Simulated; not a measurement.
## Stack of 1T-MgBr2 under alpha-Ga2Se3 ferroelectric layer, shifted by two thirds of the diagonal in a perpendicular field

What dipole does a perpendicular field induce in the stack of 1T-MgBr2 under alpha-Ga2Se3 ferroelectric layer, shifted by two thirds of the diagonal, and does the gap follow? A positive field points along +c.

Main program and level: unnamed code; plane-wave DFT, PBE-D3(BJ), built-in PAW.

## Step 1: Starting point

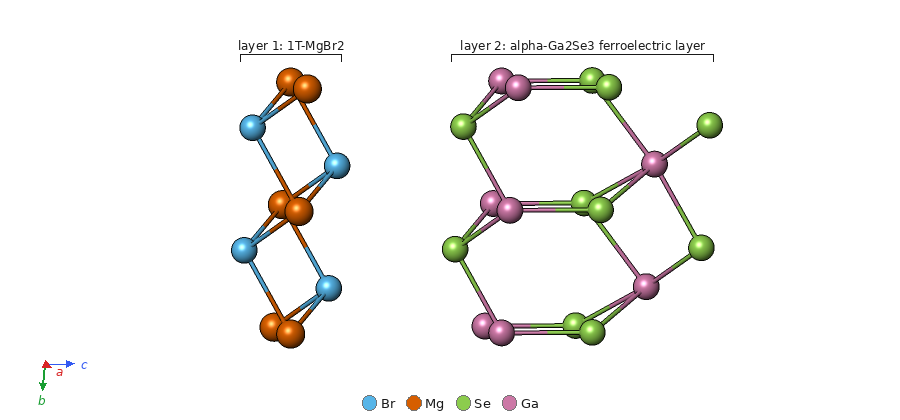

Start, viewed from the side, with the c axis across the page; bromine blue, magnesium orange, selenium green, gallium pink. 1×2×1 cells are drawn. Some periodic images of atoms are drawn too.

The cell holds 8 atoms: 2 Br, 1 Mg, 3 Se and 2 Ga. Its edges and angles: a = 3.860 Å, b = 3.860 Å, c = 55.396 Å, α = 90.0°, β = 90.0°, γ = 120.0°. Regions: layer 1: 1T-MgBr2, 3 atoms (2 Br and 1 Mg); layer 2: alpha-Ga2Se3 ferroelectric layer, 5 atoms (3 Se and 2 Ga). Vacuum lies along c.

## Step 2: Relaxing the slab

The starting cell is a guess, so the in-plane lattice and the atoms are relaxed first, with the slab cut off from its images along the normal.

input.yaml reads:

```yaml
crystal:
  lattice:
    - [3.86, 0.0, 0.0]
    - [-1.93, 3.3428580586, 0.0]
    - [0.0, 0.0, 55.3963608056]
  atoms:
    - { symbol: Br, position: [0.6666666667, 0.3333333333, 0.3899173102] }
    - { symbol: Mg, position: [0.0, 0.0, 0.4122672653] }
    - { symbol: Br, position: [0.3333333333, 0.6666666667, 0.4346172205] }
    - { symbol: Se, position: [0.6666666667, 0.3333333333, 0.4914801616] }
    - { symbol: Ga, position: [0.0, 0.0, 0.5138555671] }
    - { symbol: Se, position: [0.0, 0.0, 0.5575407472] }
    - { symbol: Ga, position: [0.3333333333, 0.6666666667, 0.5875180306] }
    - { symbol: Se, position: [0.6666666667, 0.3333333333, 0.6100826898] }
  periodic: [true, true, false]
kpoints:
  mp_grid: { grid: [12, 12, 1] }
hamiltonian:
  xc: pbe
  dispersion: d3bj
scf:
  occupations: { method: fermi_dirac, width: 0.05 }
  convergence: { dr2_threshold: 1.0e-09 }
relax:
  f_tol: 0.004
  max_steps: 90
  cell: {}
output:
  write_potential: true
  write_density: true
  volumetric_format: npy
```

Command:

```
$ dft run input.yaml --threads 4 --pin off --max-ram 6144MiB --backend cpu --events-out ev --progress --plain --runs-dir out
```

Numbers of over 12 decimals in the logs are rounded to 6 here.

What it wrote:

```text
Warning: relax.cell: scf.convergence.dr2_threshold = 1e-9 eV is looser than the 1.62377718695e-10 eV advised for a relaxation that steers and ends on the stress (1e-10 eV for each atom of the cell: 8, times the square of relax.cell.stress_2d_tol = 0.05 N/m over 22.2 Å (the atoms' height at the walk's start and 5 Å past either face), 2.253e-2 GPa, over a crystal's default 0.05). What an SCF threshold leaves in a stress goes as its square root, and in the free energy as the threshold itself, and one threshold admits the most on a small cell: [figures from the program's tests cut] Set scf.convergence.dr2_threshold to 1.62377718695e-10 eV or tighter. [rest of the remark cut]
Engine: dft, x86_64-unknown-linux-gnu
Pseudopotentials: kind: paw
Pseudopotential: Br, paw, valence charge 7, recommended cutoff 420 eV (normal), Br.paw
Pseudopotential: Mg, paw, valence charge 10, recommended cutoff 420 eV (normal), Mg.paw
Pseudopotential: Se, paw, valence charge 16, recommended cutoff 420 eV (normal), Se.paw
Pseudopotential: Ga, paw, valence charge 13, recommended cutoff 420 eV (normal), Ga.paw
Functional definition: PBE
  parameter kappa = 0.804
  parameter beta = 0.066725
  exchange = pbe_x(kappa = kappa, mu = beta*pi^2/3)
  correlation = pbe_c(beta = beta)
Crystal: 8 atoms, lattice volume = 714.803 Å³
Basis set: ecut = 420 eV, 14045 PW (Γ), exchange–correlation on 54×54×750 points (8 copies of the dense FFT grid, shifted against one another)
Bands: 59, of which v1, the nominal top of the filled ones, is band 49 counted from 1 (48 counted from 0)
Symmetry: 6 space group operations
Space group: P3m1 (ITA 156), of the structure as read, at distance tolerance 8.9e-5 Å
k-points: 19 of 144 (time reversal used)
Non-local potential: Br, projectors of the file, l = 0: 2, l = 1: 2, l = 2: 2
Non-local potential: Mg, projectors of the file, l = 0: 3, l = 1: 2, l = 2: 1
Non-local potential: Se, projectors of the file, l = 0: 2, l = 1: 2, l = 2: 3, l = 3: 1
Non-local potential: Ga, projectors of the file, l = 0: 2, l = 1: 2, l = 2: 3, l = 3: 1
PAW form: soft (Blöchl's): semilocal exchange-correlation on the pseudo side does not see the compensation charge
PAW one-centre angular grid: Br, 110 points (default); XC on 64 Gauss nodes
PAW one-centre angular grid: Mg, 110 points (default); XC on 64 Gauss nodes
PAW one-centre angular grid: Se, 590 points (default); XC on 64 Gauss nodes
PAW one-centre angular grid: Ga, 590 points (default); XC on 64 Gauss nodes
Initial density: superposition of atomic densities (neutral atoms: chi_scale 0, normalization atom), corrected by the library's trained network
Initial wavefunctions: pseudopotential atomic-orbital guess
Functional: x = pbe(κ = 0.804, μ = 0.219515), c = pbe(β = 0.066725)
SCF iter   1: F=—  HF=-31471.957291 eV  |F-HF|=—  |Δ(HF+E_count)|=         —  Δρ=1.16e-3  dr2=1.79e-1  ethr=1.77e-3  ⟨swp⟩=12.3  Hψ=5953  notcnv=0  defer=29
preconditioner: auto → Resta (q_TF=auto, 1.959 Å⁻¹)  ε∞=1.7  [insulator: Δε(μ)=1.109 eV  Ē_g=13.304 eV  σ=0.050 eV  W_gap=1.00  n_scr=88 (ndim 8)  ℏωp=10.8 eV  f_vac=0.717  D(μ)=0.00/eV (n_scr^D=0)  ε∞_Penn≈1.7  vacuum switching on, ρ_ref=1.3e-2 e/Å³]
SCF iter   2: F=—  HF=-31472.041809 eV  |F-HF|=—  |Δ(HF+E_count)|=   8.45e-2  Δρ=2.86e-3  dr2=1.31e0  ethr=1.82e-4  ⟨swp⟩=4.9  Hψ=2113  notcnv=0  defer=63  recentre
SCF iter   3: F=—  HF=-31471.944493 eV  |F-HF|=—  |Δ(HF+E_count)|=   9.73e-2  Δρ=4.22e-4  dr2=1.73e-2  ethr=1.82e-4  ⟨swp⟩=4.1  Hψ=1688  notcnv=0  defer=60
SCF iter   4: F=—  HF=-31471.943559 eV  |F-HF|=—  |Δ(HF+E_count)|=   9.34e-4  Δρ=2.46e-4  dr2=6.25e-4  ethr=1.77e-5  ⟨swp⟩=2.1  Hψ=1562  notcnv=0  defer=58
SCF iter   5: F=—  HF=-31471.944098 eV  |F-HF|=—  |Δ(HF+E_count)|=   5.39e-4  Δρ=9.40e-5  dr2=3.68e-4  ethr=6.38e-7  ⟨swp⟩=3.0  Hψ=2186  notcnv=0  defer=58
SCF iter   6: F=—  HF=-31471.944115 eV  |F-HF|=—  |Δ(HF+E_count)|=   1.70e-5  Δρ=4.13e-5  dr2=3.20e-5  ethr=3.76e-7  ⟨swp⟩=2.4  Hψ=1426  notcnv=0  defer=58
SCF iter   7: F=—  HF=-31471.944110 eV  |F-HF|=—  |Δ(HF+E_count)|=   5.18e-6  Δρ=1.95e-5  dr2=1.65e-5  ethr=3.27e-8  ⟨swp⟩=2.8  Hψ=1728  notcnv=0  defer=58
SCF iter   8: F=—  HF=-31471.944109 eV  |F-HF|=—  |Δ(HF+E_count)|=   1.02e-6  Δρ=9.58e-6  dr2=5.33e-6  ethr=1.69e-8  ⟨swp⟩=2.0  Hψ=1149  notcnv=0  defer=58
SCF iter   9: F=—  HF=-31471.944084 eV  |F-HF|=—  |Δ(HF+E_count)|=   2.42e-5  Δρ=2.32e-6  dr2=2.45e-7  ethr=5.44e-9  ⟨swp⟩=2.2  Hψ=1438  notcnv=0  defer=59
SCF iter  10: F=—  HF=-31471.944084 eV  |F-HF|=—  |Δ(HF+E_count)|=   4.61e-8  Δρ=1.17e-6  dr2=1.10e-8  ethr=2.50e-10  ⟨swp⟩=2.7  Hψ=1942  notcnv=0  defer=59
SCF iter  11: F=—  HF=-31471.944084 eV  |F-HF|=—  |Δ(HF+E_count)|=   5.37e-9  Δρ=3.65e-7  dr2=1.74e-9  ethr=1.13e-11  ⟨swp⟩=3.0  Hψ=2239  notcnv=0  defer=59
SCF iter  12: F=—  HF=-31471.944084 eV  |F-HF|=—  |Δ(HF+E_count)|=   3.61e-9  Δρ=2.06e-7  dr2=1.55e-9  ethr=1.02e-12  ⟨swp⟩=10.5  Hψ=7838  notcnv=0
SCF iter  13: F=-31471.944084 eV  HF=-31471.944084 eV  |F-HF|=1.67e-10  |Δ(HF+E_count)|=  4.44e-10  Δρ=7.93e-8  dr2=2.54e-10  ethr=1.02e-12  ⟨swp⟩=7.2  Hψ=6830  notcnv=0
SCF 1 converged in 13 iterations: F = -31471.944084 eV  dr2 = 2.54e-10
  greatest PAW one-centre occupation: 1.000 electrons in one spin orbital (limit 2), on the Mg atom at site 1 (counted from 0), in its partial waves of l = 0
relax step   1: F+E_penalty+E_count = -31471.94408447 eV  Δ(F+E_penalty+E_count) = +0.000e0 eV  max|allowed force component| = 1.894e0 eV/Å  Δτ_max = 0.0000 Å  P = +0.521 N/m  Ω = 714.803 Å³  fix = [c, alpha, beta]  reactions: c +0.000 N/m  (13 SCF iters, accepted)
Crystal: 8 atoms, lattice volume = 711.569 Å³
Basis set: ecut = 420 eV, 13949 PW (Γ), exchange–correlation on 54×54×750 points (8 copies of the dense FFT grid, shifted against one another)
Initial density: handed on by an earlier stage of this run
Initial wavefunctions: those handed on with the density
iter 1 solved again at ethr=1.01e-4 eV; its pass at ethr=3.10e-3 eV (dr2=9.88e-2 eV) is discarded
SCF iter   1: F=—  HF=-31472.474792 eV  |F-HF|=—  |Δ(HF+E_count)|=         —  Δρ=2.59e-3  dr2=9.17e-2  ethr=1.01e-4  ⟨swp⟩=4.5  Hψ=6045  notcnv=0
preconditioner: auto → Resta (q_TF=auto, 1.961 Å⁻¹)  ε∞=1.7  [insulator: Δε(μ)=0.993 eV  Ē_g=13.258 eV  σ=0.050 eV  W_gap=1.00  n_scr=88 (ndim 8)  ℏωp=10.8 eV  f_vac=0.714  D(μ)=0.00/eV (n_scr^D=0)  ε∞_Penn≈1.7  vacuum switching on, ρ_ref=1.3e-2 e/Å³]
SCF iter   2: F=—  HF=-31472.470615 eV  |F-HF|=—  |Δ(HF+E_count)|=   4.18e-3  Δρ=1.58e-3  dr2=1.75e-1  ethr=9.36e-5  ⟨swp⟩=5.1  Hψ=2513  notcnv=0  defer=38
[...]
relax step   5: F+E_penalty+E_count = -31472.52759291 eV  Δ(F+E_penalty+E_count) = +1.307e-2 eV  max|allowed force component| = 4.565e-1 eV/Å  Δτ_max = 0.0647 Å  P = +0.194 N/m  Ω = 690.985 Å³  energy of the carried Pulay correction = +8.567e-4 eV  fix = [c, alpha, beta]  (10 SCF iters, rejected (line search))
[...]
relax step   6: F+E_penalty+E_count = -31472.54411093 eV  Δ(F+E_penalty+E_count) = -3.448e-3 eV  max|allowed force component| = 1.701e-2 eV/Å  Δτ_max = 0.0285 Å  P = -0.106 N/m  Ω = 692.932 Å³  energy of the carried Pulay correction = +7.855e-4 eV  fix = [c, alpha, beta]  reactions: c -0.000 N/m  (11 SCF iters, accepted)
[...]
relax step   7: F+E_penalty+E_count = -31472.54400002 eV  Δ(F+E_penalty+E_count) = +1.109e-4 eV  max|allowed force component| = 5.307e-2 eV/Å  Δτ_max = 0.0055 Å  P = +0.142 N/m  Ω = 691.855 Å³  energy of the carried Pulay correction = +8.248e-4 eV  fix = [c, alpha, beta]  (8 SCF iters, rejected (line search))
[...]
relax step   8: F+E_penalty+E_count = -31472.54418872 eV  Δ(F+E_penalty+E_count) = -7.779e-5 eV  max|allowed force component| = 3.151e-3 eV/Å  Δτ_max = 0.0027 Å  P = -0.023 N/m  Ω = 692.570 Å³  energy of the carried Pulay correction = +7.987e-4 eV  fix = [c, alpha, beta]  reactions: c -0.000 N/m  (8 SCF iters, accepted)
[...]
relax step   9: F+E_penalty+E_count = -31472.54420421 eV  Δ(F+E_penalty+E_count) = -1.549e-5 eV  max|allowed force component| = 3.267e-3 eV/Å  Δτ_max = 0.0089 Å  P = -0.000 N/m  Ω = 692.513 Å³  energy of the carried Pulay correction = +8.008e-4 eV  fix = [c, alpha, beta]  reactions: c -0.000 N/m  (8 SCF iters, accepted)
Initial wavefunctions: pseudopotential atomic-orbital guess (no wavefunctions were taken with the density)
iter 1 solved again at ethr=2.53e-6 eV; its pass at ethr=3.10e-3 eV (dr2=2.48e-3 eV) is discarded
SCF iter   1: F=—  HF=-31472.543365 eV  |F-HF|=—  |Δ(HF+E_count)|=         —  Δρ=1.44e-5  dr2=4.50e-7  ethr=2.53e-6  ⟨swp⟩=4.7  Hψ=10314  notcnv=0
eigensolver tolerance schedule: the retry pair's looser diagonalisation over-reported the residual by 5508.46 of it (diagonalisation noise at an unbounded share of the residual, at the tolerance the schedule requests for it); recorded, not acted on — ethr = c·dr2/N_el stays at c = 1.0e-1
preconditioner: auto → Resta (q_TF=auto, 1.970 Å⁻¹)  ε∞=1.7  [insulator: Δε(μ)=1.047 eV  Ē_g=13.293 eV  σ=0.050 eV  W_gap=1.00  n_scr=88 (ndim 8)  ℏωp=10.9 eV  f_vac=0.710  D(μ)=0.00/eV (n_scr^D=0)  ε∞_Penn≈1.7  vacuum switching on, ρ_ref=1.3e-2 e/Å³]
SCF iter   2: F=—  HF=-31472.543350 eV  |F-HF|=—  |Δ(HF+E_count)|=   1.52e-5  Δρ=1.20e-5  dr2=4.35e-7  ethr=4.59e-10  ⟨swp⟩=5.6  Hψ=3914  notcnv=0
SCF iter   3: F=—  HF=-31472.543350 eV  |F-HF|=—  |Δ(HF+E_count)|=   1.56e-7  Δρ=2.33e-6  dr2=2.08e-7  ethr=4.43e-10  ⟨swp⟩=2.1  Hψ=1660  notcnv=0
SCF iter   4: F=—  HF=-31472.543350 eV  |F-HF|=—  |Δ(HF+E_count)|=   4.23e-8  Δρ=2.52e-6  dr2=8.88e-7  ethr=2.12e-10  ⟨swp⟩=3.0  Hψ=1805  notcnv=0  recentre
SCF iter   5: F=—  HF=-31472.543350 eV  |F-HF|=—  |Δ(HF+E_count)|=   7.44e-8  Δρ=8.16e-7  dr2=1.96e-8  ethr=2.12e-10  ⟨swp⟩=2.1  Hψ=1210  notcnv=0
SCF iter   6: F=-31472.543350 eV  HF=-31472.543350 eV  |F-HF|=1.22e-9  |Δ(HF+E_count)|=   1.71e-9  Δρ=2.50e-7  dr2=9.45e-10  ethr=1.02e-12  ⟨swp⟩=16.8  Hψ=10186  notcnv=0
SCF 10 converged in 6 iterations: F = -31472.543350 eV  dr2 = 9.45e-10
relax step  10: F+E_penalty+E_count = -31472.54335017 eV  Δ(F+E_penalty+E_count) = +8.540e-4 eV  max|allowed force component| = 3.343e-3 eV/Å  Δτ_max = 0.0000 Å  P = +0.003 N/m  Ω = 692.513 Å³  fix = [c, alpha, beta]  reactions: c +0.000 N/m  stress off target by 3.02e-3 N/m on what of the cell is left free  SCF on the basis re-selected at this cell (its energy is not comparable with the rows above)  (6 SCF iters)
basis re-selected at this cell: Δ(F+E_penalty+E_count) = +8.540e-4 eV, ΔP = +0.003 N/m vs the last step (what re-selecting the basis moved, of the pressure what is left beyond the Pulay correction that the steps carried, after the strain that the cell walked since its last selection, with what the two solves' SCF thresholds leave and, on support functions, any second-order correction that the steps lacked; it is no m [...]
WARN: The output density's exchange-correlation potential varies sharply where the density is thin. Do not read a vacuum level from v_tot or v_xc, or from such a field of the output density. On a cell that repeats whose density bears no net charge and no dipole along the vacuum's axis use v_es (v_loc + v_h of the components); under efield.dipole_correction with no amplitude use v_es + v_field, which holds any externa [...]
SCF converged after 6 iterations
Free energy (F): -31472.543350 eV
Harris-Foulkes:  -31472.543350 eV  (|F-HF|=1.22e-9)
Internal energy: -31472.543348 eV  (E = F + TS)
E sigma→0 (E₀):  -31472.543349 eV
Entropy (-TS):   -0.000002 eV (-0.000 meV/atom)
Fermi energy:    -4.823496 eV
--- Per-component energies (eV) ---
  E_band       = -2895.133368
  E_kinetic    = 930.790739
  E_local      = -654360.001194  (includes V_loc(G=0)·N_el)
  E_nonlocal   = -697.889284
  E_hartree    = 326056.193906
  E_xc         = -1008.432631
  E_vxc        = -654.691521  (∫ρ·V_xc dr)
  E_paw        = -14502.359689  (= ΣΔE_a)
  E_vpaw       = -225.736167  (= ΣTr[D̂ρ^β])
  E_aug_tail   = -0.002032  (compensation charges beyond the density's cutoff)
  E_ewald      = 312111.266738
  E_disp       = -2.109901  (pairwise vdW)
  E_smearing   = -0.000002  (= −TS)
  E_closure    = -0.000000  (closes the sum)
  Σ components = -31472.543350   (vs F -31472.543350, Δ=0.00e0)
--- Forces (eV/Å), atoms counted from 1 ---
  atom   1  Br     0.00000000     0.00000000    -0.00026819
  atom   2  Mg     0.00000000    -0.00000000     0.00061346
  atom   3  Br    -0.00000000    -0.00000000    -0.00156886
  atom   4  Se     0.00000000     0.00000000     0.00147883
  atom   5  Ga     0.00000000    -0.00000000     0.00072585
  atom   6  Se     0.00000000     0.00000000    -0.00256166
  atom   7  Ga     0.00000000    -0.00000000    -0.00175616
  atom   8  Se     0.00000000    -0.00000000     0.00334384
  max |Σ_I F_I| component: 7.11e-6 eV/Å
--- 2D stress c σ (N/m, compression-positive) ---
        0.003015       0.000000      -0.000000
        0.000000       0.003015      -0.000000
       -0.000000      -0.000000       0.000000
  P = ½ c Tr σ = 0.0030 N/m
--- Band table (eV; the first three rows and the last of 19) ---
  k-point 0: bands = [... 45 lower, -5.7414, -5.7414, -5.6064, -5.6064, -4.3508, -3.3777, -2.8352, -1.8173, ... 6 higher]
  k-point 1: bands = [... 45 lower, -6.3624, -6.0480, -5.8157, -5.4462, -3.9054, -2.9733, -2.5862, -1.5249, ... 6 higher]
  k-point 2: bands = [... 45 lower, -6.6709, -6.4780, -6.2983, -5.3978, -3.4167, -2.6785, -2.0798, -1.5785, ... 6 higher]
  k-point 18: bands = [... 45 lower, -8.2062, -7.8400, -7.4259, -5.9186, -3.4182, -2.9396, -1.5197, -1.2681, ... 6 higher]
  the weakly bound empty levels are not read free of the cell's end (no_gap_told)
--- Relaxed structure (9 steps of the walk, 7 accepted, 1 SCFs on fresh bases) ---
  F+E_penalty+E_count = -31472.54335017 eV   max|allowed force component| = 3.343e-3 eV/Å   (the final SCF, on the basis selected at the relaxed cell)
  cell:  # Å, volume = 692.5132 Å³
    - [3.799339, 0, 0]
    - [-1.899670, 3.290324, 0]
    - [0, 0, 55.3963608056]
  atoms:
    - { symbol: Br, position: [0.666667, 0.333333, 0.382390] }
    - { symbol: Mg, position: [-2.2551405187698498e-17, -1.850371707681668e-17, 0.409907] }
    - { symbol: Br, position: [0.333333, 0.666667, 0.437329] }
    - { symbol: Se, position: [0.666667, 0.333333, 0.495616] }
    - { symbol: Ga, position: [-2.2551405187698498e-17, -1.850371707681668e-17, 0.516316] }
    - { symbol: Se, position: [-2.2551405187698498e-17, -1.850371707681668e-17, 0.558592] }
    - { symbol: Ga, position: [0.333333, 0.666667, 0.587272] }
    - { symbol: Se, position: [0.666667, 0.333333, 0.609856] }
```

It took 7.1 min on 4 threads of Intel Xeon at 2.50GHz (Skylake/Cascade Lake), shared host; peak memory 1.6 GiB; 26 min of CPU time.

Step by step:

```tsv
step	energy less that of the first step (eV)	largest force component (eV/Å)	volume (Å³)
1	0.0000	1.8941	714.80
2	-0.5119	0.4332	711.57
3	-0.5861	0.3499	701.10
4	-0.5966	0.1603	689.92
5	-0.5835	0.4565	690.98
6	-0.6000	0.0170	692.93
7	-0.5999	0.0531	691.86
8	-0.6001	0.0032	692.57
9	-0.6001	0.0033	692.51
10*	-0.5993	0.0033	692.51
```

Relaxation steps marked * repeat the geometry before them on a plane-wave basis chosen anew for their cell, so energy and pressure can jump there. Relaxation steps 5, 7 were tried and not accepted.

The run keeps the 6 symmetry operations that it works with, so distortions that break them were not tested.

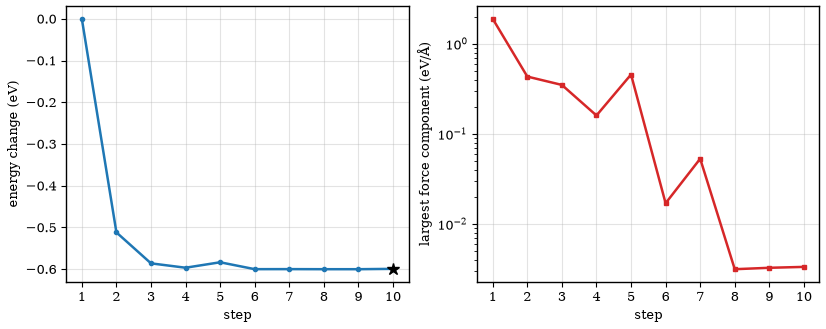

Energy and largest force along the relaxation. Stars mark steps on a basis chosen anew.

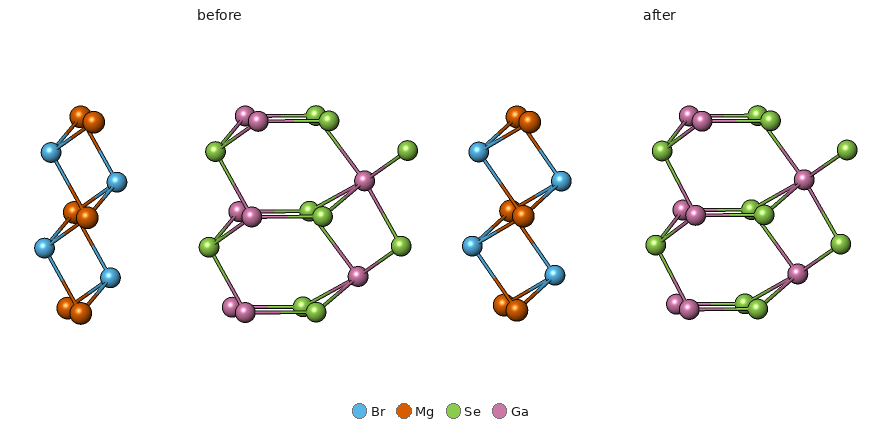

Before and after, at one scale.

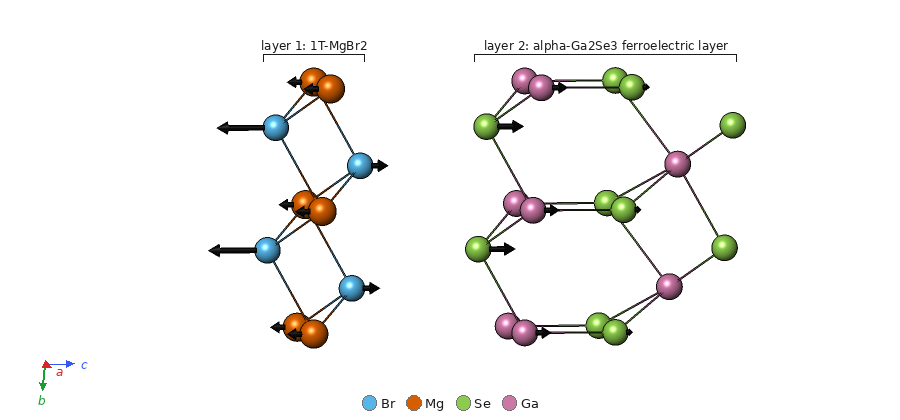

Displacements in the relaxation, exaggerated, measured against the changing cell; the longest in the cell stands for 0.42 Å. 1×2×1 cells are drawn. Some periodic images of atoms are drawn too.

```tsv
cell as run	before	after	change
a (Å)	3.860	3.799	-1.6 %
b (Å)	3.860	3.799	-1.6 %
```

The atoms that moved most (Å, along periodic axes as changes of fractional coordinates times the final cell, across vacuum about the mean position):

```tsv
atom	dx	dy	dz	length
Br1	0.000	0.000	-0.417	0.417
Se4	0.000	0.000	0.229	0.229
Br3	0.000	0.000	0.150	0.150
Ga5	0.000	0.000	0.136	0.136
Mg2	0.000	0.000	-0.131	0.131
Se6	0.000	0.000	0.058	0.058
Ga7	0.000	0.000	-0.014	0.014
Se8	0.000	0.000	-0.013	0.013
```

The lattice constant a goes from 3.860 to 3.799 Å.

(Continued in part 2 of 2.)

[Logs are printed without paths, hosts, clocks, repeated set-up lines and the standing remarks that a program may print on its own settings, such as how far it seeks lower states.]

[Hosts, paths, dates, database ids (printed as entryN), source tags and the programs' standing remarks are cut or masked in the printed files.]

[Maps of the electrostatic potential energy from the program leave out the sawtooth potential of an applied field or a dipole correction, so their vacuum need not be flat; planar profiles and work functions include it.]
